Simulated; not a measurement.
# TaH₄ClO₄F: molecular dynamics (part 1 of 3)

System: TaH₄ClO₄F, multiplicity 2.
Method: UKS PBE/def2-SVP.

It belongs to a series of runs on one base structure; here: dynamics from the highest image of the converged band. Figures and captions count atoms from 1; the log counts them from 0 in places.

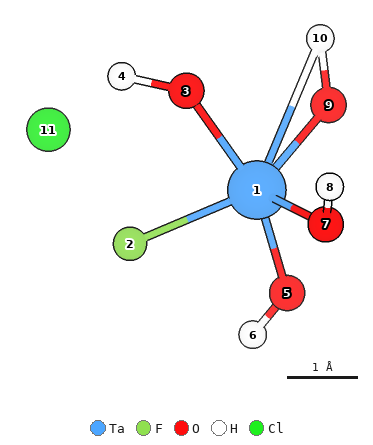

*The input geometry (ball-and-stick view, seen at a tilt; atoms are numbered from 1 in the order of the input). Sticks mark near contacts.*

### Input file
```yaml
crystal:
  periodic: [false, false, false]
  atoms:
    - { symbol: Ta, position_ang: [-0.29349, 0.033655, -0.058534] }
    - { symbol: F, position_ang: [1.599817, 0.637714, -0.311369] }
    - { symbol: O, position_ang: [0.26929, 0.005611, 1.784615] }
    - { symbol: H, position_ang: [1.189643, -0.10647, 2.098221] }
    - { symbol: O, position_ang: [-0.199554, -0.071225, -1.968545] }
    - { symbol: H, position_ang: [0.514416, -0.093568, -2.62786] }
    - { symbol: O, position_ang: [-1.637418, 1.375505, 0.097166] }
    - { symbol: H, position_ang: [-1.996455, 1.691618, 0.946455] }
    - { symbol: O, position_ang: [-1.107821, -1.697937, 0.099703] }
    - { symbol: H, position_ang: [-1.141555, -2.148698, 0.963358] }
    - { symbol: Cl, position_ang: [2.911925, -1.155303, 0.636192] }
magnetization:
  spin_polarized: true
  initial_magnetization: 1
basis:
  gaussian: { orbitals: def2-SVP }
hamiltonian:
  xc: pbe
md:
  timestep: 0.5
  n_steps: 200
  ensemble: nve
  temperature: 100.0
  initial_velocities: maxwell_boltzmann
  seed: 4284
```

Command:
```bash
dft run input.yaml --threads 4 --pin off --max-ram 5120MiB --backend cpu --events-out ev --progress --plain --runs-dir out
```

### Log
```
Engine: dft, aarch64-unknown-linux-gnu
Functional definition: PBE
  parameter kappa = 0.804
  parameter beta = 0.06672455060314922
  exchange = pbe_x(kappa = kappa, mu = beta*pi^2/3)
  correlation = pbe_c(beta = beta)
1451 factors; their error is unknown
mean field evaluation 1: about -24999.7602 eV, gradient 8.1e1 eV
mean field evaluation 2: about -24761.6946 eV, gradient 2.4e2 eV
mean field evaluation 4: about -25019.8480 eV, gradient 3.0e1 eV
mean field evaluation 8: about -25023.1075 eV, gradient 9.1e-1 eV
mean field evaluation 16: about -25023.0472 eV, gradient 1.8e-2 eV
mean field evaluation 32: about -25022.4482 eV, gradient 5.7e0 eV
mean field -25023.04724090 eV, -919.5800248726 hartree, gradient 8.1e-6 eV, S^2 0.751560; 8 other end points of the search recorded, 0 dependent functions left out
the calculation of the forces begins
reference -25023.04730738 eV, -919.5800273156 hartree; 38, 37 occupied and 102, 103 virtual orbitals, 1451 factors
md step     0: t =     0.00 fs  T =   100.0 K  F+E_penalty+E_count = -25023.04724090 eV  E_kin = 0.116334 eV  conserved = -25022.93090691 eV  (157 SCF iters)
these checks for a lower state are left out or cut short: starts, cluster_reference, orbital_swaps, neighbouring_geometries, increment
1451 factors; their error is unknown
mean field evaluation 64: about -25023.0464 eV, gradient 2.0e-5 eV
mean field -25023.04637324 eV, -919.5799929866 hartree, gradient 2.0e-5 eV, S^2 0.751560; 0 other end points of the search recorded, 0 dependent functions left out
the calculation of the forces begins
reference -25023.04643971 eV, -919.5799954291 hartree; 38, 37 occupied and 102, 103 virtual orbitals, 1451 factors
md step     1: t =     0.50 fs  T =    99.3 K  F+E_penalty+E_count = -25023.04637324 eV  E_kin = 0.115488 eV  conserved = -25022.93088498 eV  (38 SCF iters)
[... from here on the SCF iterations and repeated set-up lines of each step are left out, up to the last step ...]
md step     2: t =     1.00 fs  T =    97.3 K  F+E_penalty+E_count = -25023.04399454 eV  E_kin = 0.113164 eV  conserved = -25022.93083087 eV  (38 SCF iters)
md step     3: t =     1.50 fs  T =    94.7 K  F+E_penalty+E_count = -25023.04094335 eV  E_kin = 0.110173 eV  conserved = -25022.93077029 eV  (37 SCF iters)
md step     4: t =     2.00 fs  T =    92.3 K  F+E_penalty+E_count = -25023.03816224 eV  E_kin = 0.107432 eV  conserved = -25022.93073052 eV  (37 SCF iters)
md step     5: t =     2.50 fs  T =    90.7 K  F+E_penalty+E_count = -25023.03627263 eV  E_kin = 0.105544 eV  conserved = -25022.93072848 eV  (37 SCF iters)
md step     6: t =     3.00 fs  T =    89.9 K  F+E_penalty+E_count = -25023.03531019 eV  E_kin = 0.104546 eV  conserved = -25022.93076385 eV  (38 SCF iters)
md step     7: t =     3.50 fs  T =    89.3 K  F+E_penalty+E_count = -25023.03472739 eV  E_kin = 0.103907 eV  conserved = -25022.93081997 eV  (39 SCF iters)
md step     8: t =     4.00 fs  T =    88.4 K  F+E_penalty+E_count = -25023.03365354 eV  E_kin = 0.102782 eV  conserved = -25022.93087115 eV  (38 SCF iters)
md step     9: t =     4.50 fs  T =    86.3 K  F+E_penalty+E_count = -25023.03129804 eV  E_kin = 0.100405 eV  conserved = -25022.93089273 eV  (38 SCF iters)
md step    10: t =     5.00 fs  T =    82.9 K  F+E_penalty+E_count = -25023.02732818 eV  E_kin = 0.096455 eV  conserved = -25022.93087334 eV  (38 SCF iters)
md step    11: t =     5.50 fs  T =    78.4 K  F+E_penalty+E_count = -25023.02204926 eV  E_kin = 0.091230 eV  conserved = -25022.93081962 eV  (38 SCF iters)
md step    12: t =     6.00 fs  T =    73.5 K  F+E_penalty+E_count = -25023.01629642 eV  E_kin = 0.085541 eV  conserved = -25022.93075539 eV  (38 SCF iters)
md step    13: t =     6.50 fs  T =    69.1 K  F+E_penalty+E_count = -25023.01106281 eV  E_kin = 0.080352 eV  conserved = -25022.93071096 eV  (38 SCF iters)
md step    14: t =     7.00 fs  T =    65.6 K  F+E_penalty+E_count = -25023.00703073 eV  E_kin = 0.076323 eV  conserved = -25022.93070818 eV  (37 SCF iters)
md step    15: t =     7.50 fs  T =    63.2 K  F+E_penalty+E_count = -25023.00424115 eV  E_kin = 0.073494 eV  conserved = -25022.93074737 eV  (37 SCF iters)
md step    16: t =     8.00 fs  T =    61.3 K  F+E_penalty+E_count = -25023.00208808 eV  E_kin = 0.071281 eV  conserved = -25022.93080718 eV  (38 SCF iters)
md step    17: t =     8.50 fs  T =    59.1 K  F+E_penalty+E_count = -25022.99964648 eV  E_kin = 0.068790 eV  conserved = -25022.93085600 eV  (38 SCF iters)
md step    18: t =     9.00 fs  T =    56.1 K  F+E_penalty+E_count = -25022.99615814 eV  E_kin = 0.065289 eV  conserved = -25022.93086886 eV  (38 SCF iters)
md step    19: t =     9.50 fs  T =    52.1 K  F+E_penalty+E_count = -25022.99141769 eV  E_kin = 0.060578 eV  conserved = -25022.93083976 eV  (38 SCF iters)
md step    20: t =    10.00 fs  T =    47.4 K  F+E_penalty+E_count = -25022.98586958 eV  E_kin = 0.055087 eV  conserved = -25022.93078299 eV  (38 SCF iters)
md step    21: t =    10.50 fs  T =    42.7 K  F+E_penalty+E_count = -25022.98038923 eV  E_kin = 0.049664 eV  conserved = -25022.93072513 eV  (38 SCF iters)
md step    22: t =    11.00 fs  T =    38.8 K  F+E_penalty+E_count = -25022.97587468 eV  E_kin = 0.045183 eV  conserved = -25022.93069151 eV  (38 SCF iters)
md step    23: t =    11.50 fs  T =    36.2 K  F+E_penalty+E_count = -25022.97285101 eV  E_kin = 0.042156 eV  conserved = -25022.93069542 eV  (38 SCF iters)
md step    24: t =    12.00 fs  T =    34.8 K  F+E_penalty+E_count = -25022.97126065 eV  E_kin = 0.040527 eV  conserved = -25022.93073328 eV  (39 SCF iters)
md step    25: t =    12.50 fs  T =    34.2 K  F+E_penalty+E_count = -25022.97051695 eV  E_kin = 0.039730 eV  conserved = -25022.93078708 eV  (39 SCF iters)
md step    26: t =    13.00 fs  T =    33.5 K  F+E_penalty+E_count = -25022.96978376 eV  E_kin = 0.038951 eV  conserved = -25022.93083267 eV  (39 SCF iters)
md step    27: t =    13.50 fs  T =    32.2 K  F+E_penalty+E_count = -25022.96835580 eV  E_kin = 0.037507 eV  conserved = -25022.93084918 eV  (39 SCF iters)
md step    28: t =    14.00 fs  T =    30.2 K  F+E_penalty+E_count = -25022.96598331 eV  E_kin = 0.035155 eV  conserved = -25022.93082817 eV  (39 SCF iters)
md step    29: t =    14.50 fs  T =    27.7 K  F+E_penalty+E_count = -25022.96300095 eV  E_kin = 0.032223 eV  conserved = -25022.93077815 eV  (39 SCF iters)
md step    30: t =    15.00 fs  T =    25.3 K  F+E_penalty+E_count = -25022.96019184 eV  E_kin = 0.029470 eV  conserved = -25022.93072202 eV  (39 SCF iters)
md step    31: t =    15.50 fs  T =    23.8 K  F+E_penalty+E_count = -25022.95842794 eV  E_kin = 0.027740 eV  conserved = -25022.93068751 eV  (39 SCF iters)
md step    32: t =    16.00 fs  T =    23.7 K  F+E_penalty+E_count = -25022.95824243 eV  E_kin = 0.027550 eV  conserved = -25022.93069286 eV  (39 SCF iters)
md step    33: t =    16.50 fs  T =    24.8 K  F+E_penalty+E_count = -25022.95955096 eV  E_kin = 0.028815 eV  conserved = -25022.93073623 eV  (39 SCF iters)
md step    34: t =    17.00 fs  T =    26.5 K  F+E_penalty+E_count = -25022.96168110 eV  E_kin = 0.030885 eV  conserved = -25022.93079618 eV  (39 SCF iters)
md step    35: t =    17.50 fs  T =    28.2 K  F+E_penalty+E_count = -25022.96370447 eV  E_kin = 0.032862 eV  conserved = -25022.93084272 eV  (39 SCF iters)
md step    36: t =    18.00 fs  T =    29.3 K  F+E_penalty+E_count = -25022.96489649 eV  E_kin = 0.034043 eV  conserved = -25022.93085388 eV  (38 SCF iters)
md step    37: t =    18.50 fs  T =    29.4 K  F+E_penalty+E_count = -25022.96507665 eV  E_kin = 0.034250 eV  conserved = -25022.93082643 eV  (39 SCF iters)
md step    38: t =    19.00 fs  T =    29.1 K  F+E_penalty+E_count = -25022.96466192 eV  E_kin = 0.033886 eV  conserved = -25022.93077605 eV  (39 SCF iters)
md step    39: t =    19.50 fs  T =    29.0 K  F+E_penalty+E_count = -25022.96442831 eV  E_kin = 0.033700 eV  conserved = -25022.93072799 eV  (37 SCF iters)
md step    40: t =    20.00 fs  T =    29.6 K  F+E_penalty+E_count = -25022.96512168 eV  E_kin = 0.034417 eV  conserved = -25022.93070424 eV  (37 SCF iters)
md step    41: t =    20.50 fs  T =    31.3 K  F+E_penalty+E_count = -25022.96711293 eV  E_kin = 0.036398 eV  conserved = -25022.93071443 eV  (37 SCF iters)
md step    42: t =    21.00 fs  T =    33.9 K  F+E_penalty+E_count = -25022.97024508 eV  E_kin = 0.039492 eV  conserved = -25022.93075295 eV  (37 SCF iters)
md step    43: t =    21.50 fs  T =    37.1 K  F+E_penalty+E_count = -25022.97391801 eV  E_kin = 0.043115 eV  conserved = -25022.93080273 eV  (37 SCF iters)
md step    44: t =    22.00 fs  T =    40.0 K  F+E_penalty+E_count = -25022.97735432 eV  E_kin = 0.046512 eV  conserved = -25022.93084274 eV  (37 SCF iters)
md step    45: t =    22.50 fs  T =    42.2 K  F+E_penalty+E_count = -25022.97992929 eV  E_kin = 0.049073 eV  conserved = -25022.93085618 eV  (37 SCF iters)
md step    46: t =    23.00 fs  T =    43.5 K  F+E_penalty+E_count = -25022.98143369 eV  E_kin = 0.050596 eV  conserved = -25022.93083720 eV  (37 SCF iters)
md step    47: t =    23.50 fs  T =    44.2 K  F+E_penalty+E_count = -25022.98216287 eV  E_kin = 0.051369 eV  conserved = -25022.93079409 eV  (38 SCF iters)
md step    48: t =    24.00 fs  T =    44.7 K  F+E_penalty+E_count = -25022.98278389 eV  E_kin = 0.052037 eV  conserved = -25022.93074712 eV  (38 SCF iters)
md step    49: t =    24.50 fs  T =    45.8 K  F+E_penalty+E_count = -25022.98401994 eV  E_kin = 0.053300 eV  conserved = -25022.93071994 eV  (38 SCF iters)
md step    50: t =    25.00 fs  T =    47.8 K  F+E_penalty+E_count = -25022.98628686 eV  E_kin = 0.055560 eV  conserved = -25022.93072720 eV  (38 SCF iters)
md step    51: t =    25.50 fs  T =    50.5 K  F+E_penalty+E_count = -25022.98946656 eV  E_kin = 0.058700 eV  conserved = -25022.93076679 eV  (38 SCF iters)
md step    52: t =    26.00 fs  T =    53.4 K  F+E_penalty+E_count = -25022.99294655 eV  E_kin = 0.062127 eV  conserved = -25022.93081905 eV  (38 SCF iters)
md step    53: t =    26.50 fs  T =    55.9 K  F+E_penalty+E_count = -25022.99592104 eV  E_kin = 0.065063 eV  conserved = -25022.93085773 eV  (38 SCF iters)
md step    54: t =    27.00 fs  T =    57.5 K  F+E_penalty+E_count = -25022.99779205 eV  E_kin = 0.066927 eV  conserved = -25022.93086465 eV  (38 SCF iters)
md step    55: t =    27.50 fs  T =    58.1 K  F+E_penalty+E_count = -25022.99845260 eV  E_kin = 0.067614 eV  conserved = -25022.93083827 eV  (38 SCF iters)
md step    56: t =    28.00 fs  T =    58.0 K  F+E_penalty+E_count = -25022.99831145 eV  E_kin = 0.067518 eV  conserved = -25022.93079336 eV  (38 SCF iters)
md step    57: t =    28.50 fs  T =    57.9 K  F+E_penalty+E_count = -25022.99806677 eV  E_kin = 0.067314 eV  conserved = -25022.93075229 eV  (38 SCF iters)
md step    58: t =    29.00 fs  T =    58.1 K  F+E_penalty+E_count = -25022.99836358 eV  E_kin = 0.067630 eV  conserved = -25022.93073324 eV  (38 SCF iters)
md step    59: t =    29.50 fs  T =    59.1 K  F+E_penalty+E_count = -25022.99950924 eV  E_kin = 0.068767 eV  conserved = -25022.93074272 eV  (38 SCF iters)
md step    60: t =    30.00 fs  T =    60.7 K  F+E_penalty+E_count = -25023.00136494 eV  E_kin = 0.070590 eV  conserved = -25022.93077488 eV  (38 SCF iters)
md step    61: t =    30.50 fs  T =    62.4 K  F+E_penalty+E_count = -25023.00343470 eV  E_kin = 0.072620 eV  conserved = -25022.93081503 eV  (38 SCF iters)
md step    62: t =    31.00 fs  T =    63.8 K  F+E_penalty+E_count = -25023.00509429 eV  E_kin = 0.074248 eV  conserved = -25022.93084586 eV  (38 SCF iters)
md step    63: t =    31.50 fs  T =    64.5 K  F+E_penalty+E_count = -25023.00586103 eV  E_kin = 0.075006 eV  conserved = -25022.93085454 eV  (38 SCF iters)
md step    64: t =    32.00 fs  T =    64.3 K  F+E_penalty+E_count = -25023.00559874 eV  E_kin = 0.074762 eV  conserved = -25022.93083696 eV  (38 SCF iters)
md step    65: t =    32.50 fs  T =    63.4 K  F+E_penalty+E_count = -25023.00457993 eV  E_kin = 0.073780 eV  conserved = -25022.93080032 eV  (38 SCF iters)
md step    66: t =    33.00 fs  T =    62.4 K  F+E_penalty+E_count = -25023.00336978 eV  E_kin = 0.072609 eV  conserved = -25022.93076103 eV  (38 SCF iters)
md step    67: t =    33.50 fs  T =    61.7 K  F+E_penalty+E_count = -25023.00256843 eV  E_kin = 0.071830 eV  conserved = -25022.93073827 eV  (37 SCF iters)
md step    68: t =    34.00 fs  T =    61.7 K  F+E_penalty+E_count = -25023.00251912 eV  E_kin = 0.071776 eV  conserved = -25022.93074353 eV  (37 SCF iters)
md step    69: t =    34.50 fs  T =    62.2 K  F+E_penalty+E_count = -25023.00313121 eV  E_kin = 0.072357 eV  conserved = -25022.93077470 eV  (36 SCF iters)
md step    70: t =    35.00 fs  T =    62.8 K  F+E_penalty+E_count = -25023.00391874 eV  E_kin = 0.073103 eV  conserved = -25022.93081594 eV  (36 SCF iters)
md step    71: t =    35.50 fs  T =    63.1 K  F+E_penalty+E_count = -25023.00424680 eV  E_kin = 0.073401 eV  conserved = -25022.93084544 eV  (36 SCF iters)
md step    72: t =    36.00 fs  T =    62.6 K  F+E_penalty+E_count = -25023.00365841 eV  E_kin = 0.072810 eV  conserved = -25022.93084887 eV  (36 SCF iters)
md step    73: t =    36.50 fs  T =    61.3 K  F+E_penalty+E_count = -25023.00209887 eV  E_kin = 0.071273 eV  conserved = -25022.93082569 eV  (37 SCF iters)
md step    74: t =    37.00 fs  T =    59.4 K  F+E_penalty+E_count = -25022.99992686 eV  E_kin = 0.069138 eV  conserved = -25022.93078862 eV  (37 SCF iters)
md step    75: t =    37.50 fs  T =    57.6 K  F+E_penalty+E_count = -25022.99772095 eV  E_kin = 0.066965 eV  conserved = -25022.93075583 eV  (36 SCF iters)
md step    76: t =    38.00 fs  T =    56.1 K  F+E_penalty+E_count = -25022.99599893 eV  E_kin = 0.065257 eV  conserved = -25022.93074148 eV  (36 SCF iters)
md step    77: t =    38.50 fs  T =    55.2 K  F+E_penalty+E_count = -25022.99499454 eV  E_kin = 0.064244 eV  conserved = -25022.93075027 eV  (37 SCF iters)
md step    78: t =    39.00 fs  T =    54.8 K  F+E_penalty+E_count = -25022.99458308 eV  E_kin = 0.063807 eV  conserved = -25022.93077637 eV  (37 SCF iters)
md step    79: t =    39.50 fs  T =    54.6 K  F+E_penalty+E_count = -25022.99436853 eV  E_kin = 0.063561 eV  conserved = -25022.93080737 eV  (146 SCF iters)
md step    80: t =    40.00 fs  T =    54.2 K  F+E_penalty+E_count = -25022.99387573 eV  E_kin = 0.063046 eV  conserved = -25022.93082960 eV  (37 SCF iters)
md step    81: t =    40.50 fs  T =    53.2 K  F+E_penalty+E_count = -25022.99276316 eV  E_kin = 0.061929 eV  conserved = -25022.93083375 eV  (37 SCF iters)
md step    82: t =    41.00 fs  T =    51.7 K  F+E_penalty+E_count = -25022.99097123 eV  E_kin = 0.060153 eV  conserved = -25022.93081790 eV  (37 SCF iters)
md step    83: t =    41.50 fs  T =    49.8 K  F+E_penalty+E_count = -25022.98874964 eV  E_kin = 0.057961 eV  conserved = -25022.93078896 eV  (37 SCF iters)
md step    84: t =    42.00 fs  T =    48.0 K  F+E_penalty+E_count = -25022.98654772 eV  E_kin = 0.055788 eV  conserved = -25022.93076009 eV  (37 SCF iters)
md step    85: t =    42.50 fs  T =    46.5 K  F+E_penalty+E_count = -25022.98480921 eV  E_kin = 0.054064 eV  conserved = -25022.93074496 eV  (37 SCF iters)
md step    86: t =    43.00 fs  T =    45.6 K  F+E_penalty+E_count = -25022.98376140 eV  E_kin = 0.053010 eV  conserved = -25022.93075103 eV  (37 SCF iters)
md step    87: t =    43.50 fs  T =    45.2 K  F+E_penalty+E_count = -25022.98330181 eV  E_kin = 0.052526 eV  conserved = -25022.93077532 eV  (37 SCF iters)
md step    88: t =    44.00 fs  T =    44.9 K  F+E_penalty+E_count = -25022.98304713 eV  E_kin = 0.052242 eV  conserved = -25022.93080527 eV  (37 SCF iters)
md step    89: t =    44.50 fs  T =    44.4 K  F+E_penalty+E_count = -25022.98252815 eV  E_kin = 0.051703 eV  conserved = -25022.93082521 eV  (37 SCF iters)
md step    90: t =    45.00 fs  T =    43.5 K  F+E_penalty+E_count = -25022.98143158 eV  E_kin = 0.050607 eV  conserved = -25022.93082484 eV  (37 SCF iters)
md step    91: t =    45.50 fs  T =    42.1 K  F+E_penalty+E_count = -25022.97975824 eV  E_kin = 0.048953 eV  conserved = -25022.93080486 eV  (37 SCF iters)
md step    92: t =    46.00 fs  T =    40.4 K  F+E_penalty+E_count = -25022.97781367 eV  E_kin = 0.047038 eV  conserved = -25022.93077581 eV  (36 SCF iters)
md step    93: t =    46.50 fs  T =    38.9 K  F+E_penalty+E_count = -25022.97604580 eV  E_kin = 0.045294 eV  conserved = -25022.93075230 eV  (36 SCF iters)
md step    94: t =    47.00 fs  T =    37.9 K  F+E_penalty+E_count = -25022.97482420 eV  E_kin = 0.044080 eV  conserved = -25022.93074444 eV  (36 SCF iters)
md step    95: t =    47.50 fs  T =    37.4 K  F+E_penalty+E_count = -25022.97427943 eV  E_kin = 0.043525 eV  conserved = -25022.93075413 eV  (37 SCF iters)
md step    96: t =    48.00 fs  T =    37.4 K  F+E_penalty+E_count = -25022.97426928 eV  E_kin = 0.043494 eV  conserved = -25022.93077537 eV  (37 SCF iters)
md step    97: t =    48.50 fs  T =    37.5 K  F+E_penalty+E_count = -25022.97447060 eV  E_kin = 0.043673 eV  conserved = -25022.93079771 eV  (36 SCF iters)
md step    98: t =    49.00 fs  T =    37.6 K  F+E_penalty+E_count = -25022.97454125 eV  E_kin = 0.043730 eV  conserved = -25022.93081109 eV  (36 SCF iters)
md step    99: t =    49.50 fs  T =    37.4 K  F+E_penalty+E_count = -25022.97427638 eV  E_kin = 0.043466 eV  conserved = -25022.93081020 eV  (36 SCF iters)
md step   100: t =    50.00 fs  T =    36.9 K  F+E_penalty+E_count = -25022.97369335 eV  E_kin = 0.042897 eV  conserved = -25022.93079603 eV  (36 SCF iters)
md step   101: t =    50.50 fs  T =    36.3 K  F+E_penalty+E_count = -25022.97301516 eV  E_kin = 0.042240 eV  conserved = -25022.93077542 eV  (36 SCF iters)
md step   102: t =    51.00 fs  T =    35.9 K  F+E_penalty+E_count = -25022.97256322 eV  E_kin = 0.041805 eV  conserved = -25022.93075791 eV  (36 SCF iters)
md step   103: t =    51.50 fs  T =    36.0 K  F+E_penalty+E_count = -25022.97260802 eV  E_kin = 0.041856 eV  conserved = -25022.93075164 eV  (36 SCF iters)
md step   104: t =    52.00 fs  T =    36.5 K  F+E_penalty+E_count = -25022.97324258 eV  E_kin = 0.042483 eV  conserved = -25022.93075979 eV  (36 SCF iters)
md step   105: t =    52.50 fs  T =    37.4 K  F+E_penalty+E_count = -25022.97433459 eV  E_kin = 0.043556 eV  conserved = -25022.93077884 eV  (37 SCF iters)
md step   106: t =    53.00 fs  T =    38.5 K  F+E_penalty+E_count = -25022.97558370 eV  E_kin = 0.044784 eV  conserved = -25022.93079967 eV  (37 SCF iters)
```

The PBE/def2-SVP dynamics run behind this (11 atoms in its input) needed 12 min of wall time on 4 threads of Arm Neoverse V1, with a peak memory of 0.3 GiB. The host was shared with other jobs. The program was a development build.
